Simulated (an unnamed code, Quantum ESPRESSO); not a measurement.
# honeycomb SnS, 2 layers, AB' stacking: response to a perpendicular field, part 4 of 6

Wanted: polarisability and gap of honeycomb SnS, 2 layers, AB' stacking against a perpendicular field.

Quantum ESPRESSO 7.5; plane-wave DFT, PBE, GBRV ultrasoft pseudopotentials; geometry and cross-check by the unnamed code with PAW datasets.

So far. Step 5 (Bands along a path: no field): Along this path the valence top lies between K and Γ and the conduction bottom at M. Step 6 (SCF with pw.x: field 0.1 V/Å): The dipole goes from 0.1348 to 0.1885 e Å, 0.5363 e Å per V/Å.

### 7. Potential by pp.x

f1.pot.in reads:

```
&inputpp
  prefix = 'f1'
  outdir = './out'
  filplot = 'f1.pot.dat'
  plot_num = 11
/
```

Launch:

```
$ OMP_NUM_THREADS=1 mpirun -n 4 pp.x -in f1.pot.in > f1.pot.out
```

This step gave:

| Item | Value |
| --- | --- |
| slope of the potential above | 0.1001 eV/Å |
| upper vacuum line continued to the top atoms, over the valence top | 4.112 eV |
| slope of the potential below | 0.09999 eV/Å |
| lower vacuum line continued to the bottom atoms, over the valence top | 6.344 eV |

The slope in the vacuum is 0.100 eV/Å for an applied 0.10 V/Å, as it should be.

### 8. SCF with pw.x: field 0.2 V/Å

f2.in reads:

```
&control
  prefix = 'f2'
  outdir = './out'
  pseudo_dir = './pseudo'
  calculation = 'scf'
  tprnfor = .true.
  tefield = .true.
  dipfield = .true.
/
&system
  ibrav = 0
  nat = 4
  ntyp = 2
  ecutwfc = 40
  ecutrho = 200
  occupations = 'smearing'
  smearing = 'fd'
  degauss = 0.004
  edir = 3
  emaxpos = 0.97
  eopreg = 0.04
  eamp = 0.00388938
/
&electrons
  conv_thr = 1e-09
  mixing_beta = 0.4
  electron_maxstep = 120
  mixing_mode = 'plain'
  startingpot = 'file'
/
ATOMIC_SPECIES
  S   32.0600  s_pbe_v1.4.uspp.F.UPF
  Sn  118.7100  sn_pbe_v1.4.uspp.F.UPF
CELL_PARAMETERS angstrom
  3.73292319772542 0.00000000000000 -0.00000000000000
  -1.86646159886271 3.23280631960645 -0.00000000000000
  -0.00000000000000 -0.00000000000000 23.22000000000000
ATOMIC_POSITIONS crystal
  S   0.666666666667 0.333333333333 0.372253343987
  Sn  0.333333333333 0.666666666667 0.435110463538
  S   0.666666666667 0.333333333333 0.564579380667
  Sn  -0.000000000000 -0.000000000000 0.628056811809
K_POINTS automatic
  12 12 1 0 0 0
```

Launch:

```
$ cp -r out/f0.save out/f2.save
$ OMP_NUM_THREADS=1 mpirun -n 4 pw.x -nk 4 -in f2.in > f2.out
```

What it wrote:

```text
[banner, memory and clock lines left out]
Program PWSCF v.7.5 starts
[...]
number of electrons       =        40.00
     number of Kohn-Sham states=           24
     kinetic-energy cutoff     =      40.0000  Ry
     charge density cutoff     =     200.0000  Ry
[...]
number of k points=    74  Fermi-Dirac smearing, width (Ry)=  0.0040
[...]
Dense  grid:    90185 G-vectors     FFT dimensions: (  32,  32, 200)
[...]
The initial density is read from file :
[...]
negative rho (up, down):  5.280E-05 0.000E+00
[...]
Starting wfcs are   26 randomized atomic wfcs
[...]
negative rho (up, down):  5.263E-05 0.000E+00
[...]
estimated scf accuracy    <       0.04981227 Ry
[...]
negative rho (up, down):  5.159E-05 0.000E+00
[...]
estimated scf accuracy    <       2.64453613 Ry
[...]
negative rho (up, down):  5.154E-05 0.000E+00
[...]
estimated scf accuracy    <       0.00981889 Ry
[...]
negative rho (up, down):  5.211E-05 0.000E+00
[...]
estimated scf accuracy    <       0.00778214 Ry
[...]
negative rho (up, down):  5.235E-05 0.000E+00
[...]
estimated scf accuracy    <       0.00360151 Ry
[...]
negative rho (up, down):  5.254E-05 0.000E+00
[...]
estimated scf accuracy    <       0.00257545 Ry
[...]
negative rho (up, down):  5.289E-05 0.000E+00
[...]
estimated scf accuracy    <       0.00178006 Ry
[...]
negative rho (up, down):  5.314E-05 0.000E+00
[...]
estimated scf accuracy    <       0.00058927 Ry
[...]
negative rho (up, down):  5.316E-05 0.000E+00
[...]
estimated scf accuracy    <       0.00012636 Ry
[...]
negative rho (up, down):  5.332E-05 0.000E+00
[...]
estimated scf accuracy    <       0.00010194 Ry
[...]
negative rho (up, down):  5.336E-05 0.000E+00
[...]
estimated scf accuracy    <       0.00000612 Ry
[...]
negative rho (up, down):  5.335E-05 0.000E+00
[...]
estimated scf accuracy    <       0.00000022 Ry
[...]
negative rho (up, down):  5.336E-05 0.000E+00
[...]
estimated scf accuracy    <       0.00000015 Ry
[...]
negative rho (up, down):  5.336E-05 0.000E+00
[...]
estimated scf accuracy    <       0.00000001 Ry
[...]
negative rho (up, down):  5.336E-05 0.000E+00
[...]
estimated scf accuracy    <          3.0E-09 Ry
[...]
negative rho (up, down):  5.336E-05 0.000E+00
[...]
Computed dipole along edir(3) :
        Dipole                0.4574 Ry au,          1.1625 Debye
        Dipole field          0.0030 Ry au,
        E field amplitude [Ha a.u.]:  3.8894E-03
        Potential amp.        0.0716 Ry
        Total length         42.1243 bohr
[...]
the Fermi energy is    -0.1326 ev
!    total energy              =    -366.77050646 Ry
     estimated scf accuracy    <          6.9E-11 Ry
     smearing contrib. (-TS)   =      -0.00000415 Ry
     internal energy E=F+TS    =    -366.77050231 Ry
[...]
one-electron contribution =   -1565.12333787 Ry
     hartree contribution      =     794.86290194 Ry
     xc contribution           =    -102.78900154 Ry
     ewald contribution        =     506.28110278 Ry
     electric field correction =      -0.00216762 Ry
     convergence has been achieved in  16 iterations
     negative rho (up, down):  5.336E-05 0.000E+00
[...]
Total force =     0.006179     Total SCF correction =     0.000019
[...]
```

Read from the output:

```
free energy                          : -4990.1670 eV
Fermi energy                         : -0.1326 eV
dipole along the normal              : 0.2420 e·Å
valence top, on the run's zero       : -0.5878 eV
conduction bottom, on the run's zero : 0.2528 eV
gap by band count                    : 0.8405 eV
```

The dipole goes from 0.1348 to 0.2420 e Å, 0.5359 e Å per V/Å.

### 9. Electrostatic potential

f2.pot.in reads:

```
&inputpp
  prefix = 'f2'
  outdir = './out'
  filplot = 'f2.pot.dat'
  plot_num = 11
/
```

Launch:

```
$ OMP_NUM_THREADS=1 mpirun -n 4 pp.x -in f2.pot.in > f2.pot.out
```

Read from the output:

```
slope of the potential above                                          : 0.2001 eV/Å
upper vacuum line continued to the top atoms, over the valence top    : 3.996 eV
slope of the potential below                                          : 0.2000 eV/Å
lower vacuum line continued to the bottom atoms, over the valence top : 6.437 eV
```

The slope in the vacuum is 0.200 eV/Å for an applied 0.20 V/Å, as it should be.

### 10. Band structure: field 0.2 V/Å

f2.bands.in reads:

```
&control
  prefix = 'f2.bands'
  outdir = './out'
  pseudo_dir = './pseudo'
  calculation = 'bands'
  tefield = .true.
  dipfield = .true.
/
&system
  ibrav = 0
  nat = 4
  ntyp = 2
  ecutwfc = 40
  ecutrho = 200
  occupations = 'smearing'
  smearing = 'fd'
  degauss = 0.004
  edir = 3
  emaxpos = 0.97
  eopreg = 0.04
  eamp = 0.00388938
  nbnd = 26
/
&electrons
  conv_thr = 1e-07
  mixing_beta = 0.4
  electron_maxstep = 120
  mixing_mode = 'local-TF'
/
ATOMIC_SPECIES
  S   32.0600  s_pbe_v1.4.uspp.F.UPF
  Sn  118.7100  sn_pbe_v1.4.uspp.F.UPF
CELL_PARAMETERS angstrom
  3.73292319772542 0.00000000000000 -0.00000000000000
  -1.86646159886271 3.23280631960645 -0.00000000000000
  -0.00000000000000 -0.00000000000000 23.22000000000000
ATOMIC_POSITIONS crystal
  S   0.666666666667 0.333333333333 0.372253343987
  Sn  0.333333333333 0.666666666667 0.435110463538
  S   0.666666666667 0.333333333333 0.564579380667
  Sn  -0.000000000000 -0.000000000000 0.628056811809
K_POINTS crystal_b
4
  0.0000000000 0.0000000000 0.0000000000 14
  0.5000000000 0.0000000000 0.0000000000 14
  0.3333333333 0.3333333333 0.0000000000 14
  0.0000000000 0.0000000000 0.0000000000 1
```

Launch:

```
$ cp -r out/f2.save out/f2.bands.save
$ cp out/f2.xml out/f2.bands.xml
$ OMP_NUM_THREADS=1 mpirun -n 4 pw.x -nk 4 -in f2.bands.in > f2.bands.out
```

What it wrote:

```text
[banner, memory and clock lines left out]
Program PWSCF v.7.5 starts
[citation notice left out]

[...]
bravais-lattice index     =            0
     lattice parameter (alat)  =       7.0542  a.u.
     unit-cell volume          =    1890.9827 (a.u.)^3
     number of atoms/cell      =            4
     number of atomic types    =            2
     number of electrons       =        40.00
     number of Kohn-Sham states=           26
     kinetic-energy cutoff     =      40.0000  Ry
     charge density cutoff     =     200.0000  Ry
     Exchange-correlation=  SLA  PW   PBX  PBC
                           (   1   4   3   4   0   0   0)

[...]
PseudoPot. # 1 for S  read from file:
     ./pseudo/s_pbe_v1.4.uspp.F.UPF
     Pseudo is Ultrasoft + core correction, Zval =  6.0
     Generated by new atomic code, or converted to UPF format
     Using radial grid of  907 points,  6 beta functions with:
                l(1) =   0
                l(2) =   0
                l(3) =   1
                l(4) =   1
                l(5) =   2
                l(6) =   2
     Q(r) pseudized with  8 coefficients,  rinner =    1.300   1.300   1.300
                                                       1.300   1.300

     PseudoPot. # 2 for Sn read from file:
     ./pseudo/sn_pbe_v1.4.uspp.F.UPF
     Pseudo is Ultrasoft + core correction, Zval = 14.0
     Generated by new atomic code, or converted to UPF format
     Using radial grid of  891 points,  6 beta functions with:
                l(1) =   0
                l(2) =   0
                l(3) =   1
                l(4) =   1
                l(5) =   2
                l(6) =   2
     Q(r) pseudized with  8 coefficients,  rinner =    1.350   1.350   1.350
                                                       1.350   1.350

     atomic species   valence    mass     pseudopotential
     S                 6.00    32.06000     S ( 1.00)
     Sn               14.00   118.71000     Sn( 1.00)

     No symmetry found

[...]
number of k points=    43  Fermi-Dirac smearing, width (Ry)=  0.0040
[...]
Dense  grid:    90185 G-vectors     FFT dimensions: (  32,  32, 200)

     Smooth grid:    64599 G-vectors     FFT dimensions: (  30,  30, 180)

     The potential is recalculated from file :
     ./out/f2.bands.save/charge-density

     negative rho (up, down):  5.336E-05 0.000E+00

     Adding external electric field

     Computed dipole along edir(3) :
        Dipole                0.4574 Ry au,          1.1625 Debye
        Dipole field          0.0030 Ry au,

        E field amplitude [Ha a.u.]:  3.8894E-03
        Potential amp.        0.0716 Ry
        Total length         42.1243 bohr

     Starting wfcs are   26 randomized atomic wfcs

     Band Structure Calculation
     Davidson diagonalization with overlap

     ethr =  2.50E-10,  avg # of iterations = 49.2

     End of band structure calculation

          k = 0.0000 0.0000 0.0000 (  8027 PWs)   bands (ev):

   -22.1401 -22.1401 -22.0437 -22.0396 -22.0396 -21.3209 -21.3209 -21.2272
   -21.2221 -21.2221 -14.4991 -13.6214  -7.6915  -6.4718  -2.4942  -2.3564
    -2.3564  -1.4848  -1.4848  -0.7545   0.9915   2.4086   3.6251   3.6251
     3.8572   4.5036

          k = 0.0357 0.0206 0.0000 (  8025 PWs)   bands (ev):

   -22.1404 -22.1394 -22.0434 -22.0400 -22.0397 -21.3212 -21.3202 -21.2269
   -21.2225 -21.2222 -14.4871 -13.6093  -7.6828  -6.4687  -2.5599  -2.3730
    -2.3630  -1.5813  -1.5015  -0.7240   1.0618   2.4578   3.5604   3.6377
     3.8783   4.4077

[...]
```

Read from the output:

| Item | Value |
| --- | --- |
| valence top, on the run's zero | -0.5866 eV |
| gap by band count | 0.8393 eV |

Band numbers count within the set of bands kept for display. Electronic bands along the path, in eV, zero at the highest filled level of the SCF mesh; v1 is the highest filled band, c1 the lowest empty one:

```csv
point,v4,v3,v2,v1,c1,c2,c3,c4
Γ,-1.77,-0.90,-0.90,-0.17,1.58,3.00,4.21,4.21
M,-2.82,-2.05,-1.95,-0.80,0.84,2.10,2.98,4.03
K,-3.49,-2.31,-1.70,-0.90,1.29,2.00,2.63,4.44
Γ,-1.77,-0.90,-0.90,-0.17,1.58,3.00,4.21,4.21
```

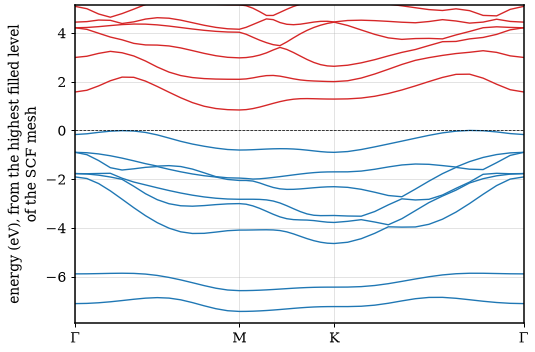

Electronic bands along the path; lines of filled and empty bands in two colours.

Upper empty bands that drop with the field can be states of the vacuum, held by the sawtooth; they depend on the cell's width.

Along this path the valence top lies between K and Γ and the conduction bottom at M.

### 11. Self-consistent run: field -0.2 V/Å

f3.in, as its differences from the input of step 8:

```diff
@@ -1,3 +1,3 @@
 &control
-  prefix = 'f2'
+  prefix = 'f3'
   outdir = './out'
@@ -21,3 +21,3 @@
   eopreg = 0.04
-  eamp = 0.00388938
+  eamp = -0.00388938
 /
```

Launch:

```
$ cp -r out/f0.save out/f3.save
$ OMP_NUM_THREADS=1 mpirun -n 4 pw.x -nk 4 -in f3.in > f3.out
```

What it wrote:

```text
[banner, memory and clock lines left out]
Program PWSCF v.7.5 starts
[...]
number of electrons       =        40.00
     number of Kohn-Sham states=           24
     kinetic-energy cutoff     =      40.0000  Ry
     charge density cutoff     =     200.0000  Ry
[...]
number of k points=    74  Fermi-Dirac smearing, width (Ry)=  0.0040
[...]
Dense  grid:    90185 G-vectors     FFT dimensions: (  32,  32, 200)
[...]
The initial density is read from file :
[...]
negative rho (up, down):  5.280E-05 0.000E+00
[...]
Starting wfcs are   26 randomized atomic wfcs
[...]
negative rho (up, down):  4.848E-05 0.000E+00
[...]
estimated scf accuracy    <       0.13694320 Ry
[...]
negative rho (up, down):  4.811E-05 0.000E+00
[...]
estimated scf accuracy    <       2.97041067 Ry
[...]
negative rho (up, down):  4.834E-05 0.000E+00
[...]
estimated scf accuracy    <       0.00370004 Ry
[...]
negative rho (up, down):  4.902E-05 0.000E+00
[...]
estimated scf accuracy    <       0.00029782 Ry
[...]
negative rho (up, down):  4.940E-05 0.000E+00
[...]
estimated scf accuracy    <       0.00012974 Ry
[...]
negative rho (up, down):  5.062E-05 0.000E+00
[...]
estimated scf accuracy    <       0.00007506 Ry
[...]
negative rho (up, down):  5.091E-05 0.000E+00
[...]
estimated scf accuracy    <       0.00002815 Ry
[...]
negative rho (up, down):  5.119E-05 0.000E+00
[...]
estimated scf accuracy    <       0.00000632 Ry
[...]
negative rho (up, down):  5.142E-05 0.000E+00
[...]
estimated scf accuracy    <       0.00000213 Ry
[...]
negative rho (up, down):  5.140E-05 0.000E+00
[...]
estimated scf accuracy    <       0.00000064 Ry
[...]
negative rho (up, down):  5.141E-05 0.000E+00
[...]
estimated scf accuracy    <       0.00000004 Ry
[...]
negative rho (up, down):  5.142E-05 0.000E+00
[...]
estimated scf accuracy    <       0.00000005 Ry
[...]
negative rho (up, down):  5.143E-05 0.000E+00
[...]
estimated scf accuracy    <          3.6E-09 Ry
[...]
negative rho (up, down):  5.143E-05 0.000E+00
[...]
Computed dipole along edir(3) :
        Dipole                0.0506 Ry au,          0.1285 Debye
        Dipole field          0.0003 Ry au,
        E field amplitude [Ha a.u.]: -3.8894E-03
        Potential amp.       -0.3560 Ry
        Total length         42.1243 bohr
[...]
the Fermi energy is    -0.2817 ev
!    total energy              =    -366.76654672 Ry
     estimated scf accuracy    <          1.0E-09 Ry
     smearing contrib. (-TS)   =      -0.00001341 Ry
     internal energy E=F+TS    =    -366.76653332 Ry
[...]
one-electron contribution =   -1565.11560395 Ry
     hartree contribution      =     794.84773882 Ry
     xc contribution           =    -102.78018137 Ry
     ewald contribution        =     506.28110278 Ry
     electric field correction =       0.00041040 Ry
     convergence has been achieved in  14 iterations
     negative rho (up, down):  5.143E-05 0.000E+00
[...]
Total force =     0.005042     Total SCF correction =     0.000173
[...]
```

Read from the output:

* free energy: -4990.1131 eV
* energy at zero smearing: -4990.1130 eV
* Fermi energy: -0.2817 eV
* dipole along the normal: 0.02675 e·Å
* valence top, on the run's zero: -0.6660 eV
* conduction bottom, on the run's zero: 0.03059 eV
* gap by band count: 0.6966 eV

The dipole goes from 0.1348 to 0.0268 e Å, 0.5405 e Å per V/Å.

### 12. Electrostatic potential

f3.pot.in reads:

```
&inputpp
  prefix = 'f3'
  outdir = './out'
  filplot = 'f3.pot.dat'
  plot_num = 11
/
```

Launch:

```
$ OMP_NUM_THREADS=1 mpirun -n 4 pp.x -in f3.pot.in > f3.pot.out
```

Numbers from this step:

```
slope of the potential above                                          : -0.1997 eV/Å
upper vacuum line continued to the top atoms, over the valence top    : 4.480 eV
slope of the potential below                                          : -0.2000 eV/Å
lower vacuum line continued to the bottom atoms, over the valence top : 6.071 eV
```

The slope in the vacuum is -0.200 eV/Å for an applied -0.20 V/Å, as it should be.

Each curve counts from the valence top of its own run.

The potential energy (potential at 0 V/Å) oscillates, so the rows of the table below give means over windows of 2 Å about each position, cut where the curve ends. Its maxima inside the range that stand out by 2 % of the span (Å: eV): 1.4: 6.25, 9.3: -5.03, 11.8: 3.97, 13.7: -5.79. Its minima: 8.7: -8.62, 10.1: -11.8, 13.1: -9.47, 14.5: -12.6.

The runs together. The potential energy by z; means over each step:

```csv
z (Å),potential at 0 V/Å (eV),potential at 0.1 V/Å (eV),potential at 0.2 V/Å (eV),potential at -0.2 V/Å (eV)
0,6.19,5.52,4.84,7.55
2,6.25,5.68,5.11,7.40
4,6.25,5.88,5.51,7.00
6,6.21,6.04,5.87,6.56
8,-0.495,-0.525,-0.554,-0.438
10,-7.43,-7.44,-7.45,-7.42
12,0.853,0.872,0.891,0.816
14,-9.29,-9.25,-9.22,-9.36
16,1.11,1.18,1.25,0.979
18,4.21,4.43,4.66,3.77
20,4.23,4.65,5.08,3.40
22,4.36,4.89,5.42,3.31
```

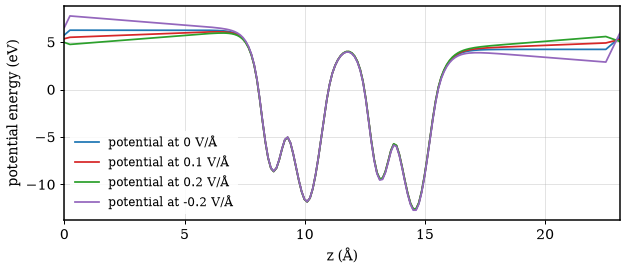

Potential energy against z.

(Continued in part 5 of 6.)

[Logs are printed without paths, hosts, clocks, repeated set-up lines and the standing remarks that a program may print on its own settings, such as how far it seeks lower states.]

[Hosts, paths, dates, database ids (printed as entryN), source tags and the programs' standing remarks are cut or masked in the printed files.]

[Maps of the electrostatic potential energy from the unnamed code leave out the sawtooth potential of an applied field or a dipole correction, so their vacuum need not be flat; planar profiles and work functions include it.]
